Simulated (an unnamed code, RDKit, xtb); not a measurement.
# Isomers of C3H9BClP, a sample narrowed down, part 2 of 2

Which of a sample of isomers of C3H9BClP is the most stable in the gas at 298.15 K, and what are its properties? The sample is small against all isomers, and the most stable one of this formula need not be in it.

xtb, the unnamed code and PySCF; isolated molecules. Earlier steps stand in the parts before.

**10. c235c at MP2/def2-TZVPP**

The input, input.yaml:

```yaml
basis:
  gaussian:
    orbitals: def2-TZVPP
crystal:
  periodic: [false, false, false]
  atoms:
    - {symbol: C, position_ang: [0.502086, -0.010773, 0.227818]}
    - {symbol: C, position_ang: [-0.831201, 0.171825, 0.263917]}
    - {symbol: C, position_ang: [-1.458336, 1.364465, -0.408381]}
    - {symbol: B, position_ang: [-1.868714, -0.813331, 0.964439]}
    - {symbol: Cl, position_ang: [-2.848287, -0.024219, 2.369777]}
    - {symbol: P, position_ang: [-0.949264, -2.254465, 1.968965]}
    - {symbol: H, position_ang: [1.172461, 0.685511, -0.292524]}
    - {symbol: H, position_ang: [0.999733, -0.862645, 0.711539]}
    - {symbol: H, position_ang: [-2.184615, 1.041901, -1.174680]}
    - {symbol: H, position_ang: [-2.031318, 1.957363, 0.324216]}
    - {symbol: H, position_ang: [-0.710914, 2.017720, -0.885629]}
    - {symbol: H, position_ang: [-2.610782, -1.422938, 0.210552]}
    - {symbol: H, position_ang: [-0.124818, -3.208387, 1.315721]}
    - {symbol: H, position_ang: [-1.853974, -3.101025, 2.647535]}
    - {symbol: H, position_ang: [-0.108229, -1.840876, 3.029155]}
correlation:
  method: mp2
  frozen_orbitals: {C: 1, Cl: 5, H: 0, P: 5, B: 1}
```

Command:

```bash
$ dft run input.yaml --threads 4 --pin off --max-ram 7830MiB --events-out events.jsonl --progress --plain --runs-dir runs
```

The program printed:

```text
Warning: RAYON_NUM_THREADS=4 ignored (pool sized by the plan → 4); use --threads N
Functional definition: HF
  name "HF"
  exchange = exact_x
  correlation = 0
1941 factors; integrals over basis functions are off by at most 9.7e-4 eV
mean field evaluation 1: about -25678.2116 eV, gradient 3.8e1 eV
mean field evaluation 2: about -25678.5338 eV, gradient 3.8e1 eV
mean field evaluation 4: about -25683.2427 eV, gradient 5.1e0 eV
mean field evaluation 8: about -25683.3409 eV, gradient 3.4e-1 eV
mean field evaluation 16: about -25683.3412 eV, gradient 2.3e-6 eV
mean field -25683.34122289 eV, -943.8453811473 hartree, gradient 2.3e-6 eV, S^2 0.000000; 0 other end points of the search recorded, 0 dependent functions left out
14 core orbitals not correlated: weight in the atoms' cores, before any rotation towards them, 1.000 or more for the frozen orbitals, at most 0.000 for the correlated occupied ones
reference -25683.34122289 eV, -943.8453811473 hartree; 18, 18 occupied and 302, 302 virtual orbitals, 1941 factors
second order -26.61981886 eV of doubles, -0.00000000 eV of singles
Total energy: -25709.96104175 eV, -944.8236414467 hartree
```

It took 8.1 s on 4 threads of Arm Neoverse V1, shared host; peak memory 1.1 GiB.

**11. c067a at CCSD(T)/def2-SVP**

The input, input.yaml:

```yaml
crystal:
  periodic: [false, false, false]
  atoms:
    - {symbol: C, position_ang: [1.410221, 0.654948, -2.365586]}
    - {symbol: C, position_ang: [0.151375, 0.597136, -1.909425]}
    - {symbol: C, position_ang: [-0.814025, -0.529103, -2.106925]}
    - {symbol: B, position_ang: [-0.775229, -1.607164, -0.903839]}
    - {symbol: Cl, position_ang: [-2.273283, -2.728442, -0.815712]}
    - {symbol: P, position_ang: [-0.902099, -0.699111, 0.872624]}
    - {symbol: H, position_ang: [2.064226, 1.502779, -2.140880]}
    - {symbol: H, position_ang: [1.823814, -0.145784, -2.989701]}
    - {symbol: H, position_ang: [-0.207002, 1.437067, -1.291176]}
    - {symbol: H, position_ang: [-1.840793, -0.140947, -2.230338]}
    - {symbol: H, position_ang: [-0.572239, -1.088959, -3.027685]}
    - {symbol: H, position_ang: [0.271252, -2.222488, -0.785200]}
    - {symbol: H, position_ang: [-2.063899, 0.073375, 1.124197]}
    - {symbol: H, position_ang: [0.112136, 0.188700, 1.317695]}
    - {symbol: H, position_ang: [-0.957087, -1.610929, 1.950903]}
basis:
  gaussian:
    orbitals: def2-SVP
correlation:
  method: ccsd_t
  frozen_orbitals: {C: 1, Cl: 5, H: 0, P: 5, B: 1}
```

Command:

```bash
$ dft run input.yaml --threads 4 --pin off --max-ram 7830MiB --events-out events.jsonl --progress --plain --runs-dir runs
```

The program printed (excerpt; [...] marks lines left out):

```text
Warning: RAYON_NUM_THREADS=4 ignored (pool sized by the plan → 4); use --threads N
[... 2 set-up lines as earlier in the session ...]
[...]
1370 factors; integrals over basis functions are off by at most 1.2e-3 eV
[...]
mean field -25671.55766895 eV, -943.4123435270 hartree, gradient 1.9e-6 eV, S^2 0.000000; 0 other end points of the search recorded, 0 dependent functions left out
14 core orbitals not correlated: weight in the atoms' cores, before any rotation towards them, 1.000 or more for the frozen orbitals, at most 0.000 for the correlated occupied ones
reference -25671.55766895 eV, -943.4123435270 hartree; 18, 18 occupied and 105, 105 virtual orbitals, 1370 factors
second order -21.08932252 eV of doubles, -0.00000000 eV of singles
cycle   1  -22.50687561 eV  change    -1.4e0 eV  update   1.0e-1
[...]
cycle   8  -23.25110037 eV  change   -3.4e-5 eV  update   4.2e-5
perturbative correction -0.74955180 eV, -0.0275455206 hartree
Total energy: -25695.55832112 eV, -944.2943512260 hartree
```

Wall time 17 s (4 threads of Arm Neoverse V1, shared host); peak memory 0.96 GiB.

**12. The ranking**

Energies in kcal/mol from c235c; G adds the thermal terms to the CCSD(T)/def2-SVP + MP2/def2-TZVPP - MP2/def2-SVP energy. The columns left of the relaxed level are at the tight-binding geometries.

```tsv
label	SMILES	spin	GFN2-xTB	HF/STO-3G	r2SCAN-D4/def2-SVP	r2SCAN-D4/def2-SVP, relaxed	HF/def2-SVP	MP2/def2-SVP	CCSD(T)/def2-SVP + MP2/def2-TZVPP - MP2/def2-SVP	G	share at equilibrium	T1
c235c	C=C(C)[B@@H-]([P@H3+])Cl	singlet	0.0	0.0	0.0	0.0	0.0	0.0	0.0	0.0	97.7 %	0.011
c067a	C=CC[B@@H-]([P@H3+])Cl	singlet	2.6	2.9	2.6	2.3	1.8	2.3	2.4	2.2	2.3 %	0.010
c319c	C=C[B@@H-]([P@@H3+])CCl	singlet	27.7	27.4	29.1	27.0	28.1	28.2	24.4	23.8	< 0.1 %	0.011
```

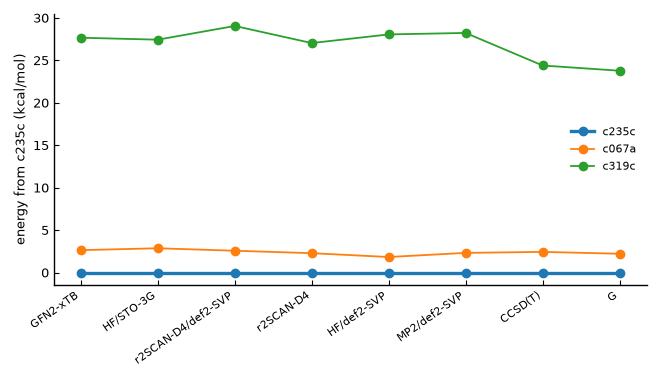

The finalists at each level, measured from c235c.

Lowest found: c235c, `C=C(C)[B@@H-]([P@H3+])Cl`, a singlet. Bond lengths: C1–C2 1.346 Å, C2–C3 1.506 Å, C2–B4 1.593 Å, B4–Cl5 1.886 Å, B4–P6 1.983 Å, C1–H7 1.098 Å, C1–H8 1.099 Å, C3–H9 1.104 Å, C3–H10 1.103 Å, C3–H11 1.101 Å, B4–H12 1.221 Å, P6–H13 1.420 Å, P6–H14 1.413 Å, P6–H15 1.415 Å. Some angles: C1–C2–C3 120.5°, C1–C2–B4 125.0°, C3–C2–B4 114.5°, C2–B4–Cl5 114.0°, C2–B4–P6 111.7°, Cl5–B4–P6 99.6°, C2–C1–H7 122.1°, C2–C1–H8 122.8°, C2–C3–H9 110.6°, C2–C3–H10 110.2°.

```xyz
15

C     0.5021   -0.0108    0.2278
C    -0.8312    0.1718    0.2639
C    -1.4583    1.3645   -0.4084
B    -1.8687   -0.8133    0.9644
Cl   -2.8483   -0.0242    2.3698
P    -0.9493   -2.2545    1.9690
H     1.1725    0.6855   -0.2925
H     0.9997   -0.8626    0.7115
H    -2.1846    1.0419   -1.1747
H    -2.0313    1.9574    0.3242
H    -0.7109    2.0177   -0.8856
H    -2.6108   -1.4229    0.2106
H    -0.1248   -3.2084    1.3157
H    -1.8540   -3.1010    2.6475
H    -0.1082   -1.8409    3.0292
```

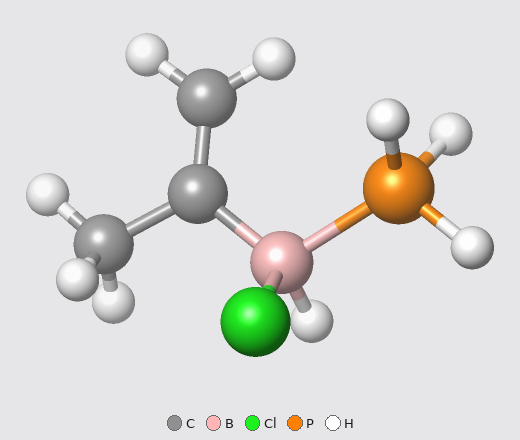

The lowest structure found, seen from a chosen angle (carbon grey, boron pink, chlorine green, phosphorus orange, hydrogen white).

**13. What came out**

What follows sums up all 2 parts.

| quantity | value |
| --- | --- |
| lowest structure found | C=C(C)[B@@H-]([P@H3+])Cl, singlet |
| next finalist | C=CC[B@@H-]([P@H3+])Cl, singlet, 2.2 kcal/mol higher in G |
| share at equilibrium, among the finalists | 97.7 % |
| funnel | 15 starts, 14 minima at GFN2-xTB, 10 screening runs, 3 relaxed, 3 ranked |

`C=C(C)[B@@H-]([P@H3+])Cl` comes out lowest. The margin, 2.2 kcal/mol, is modest. GFN2-xTB, HF/STO-3G, r2SCAN-D4/def2-SVP, r2SCAN-D4/def2-SVP, relaxed, HF/def2-SVP and MP2/def2-SVP already put its bonding pattern lowest among the structures in one piece. 5 minima inside the window were never screened. Lowest found is not proven lowest: the search is finite, and each finalist counts with one conformer. Only 4 drawn patterns were tried, so whole families of isomers are missing, and the result ranks this sample alone. The lowest isomer need not be the one that is made and kept in a bottle, which depends on barriers.
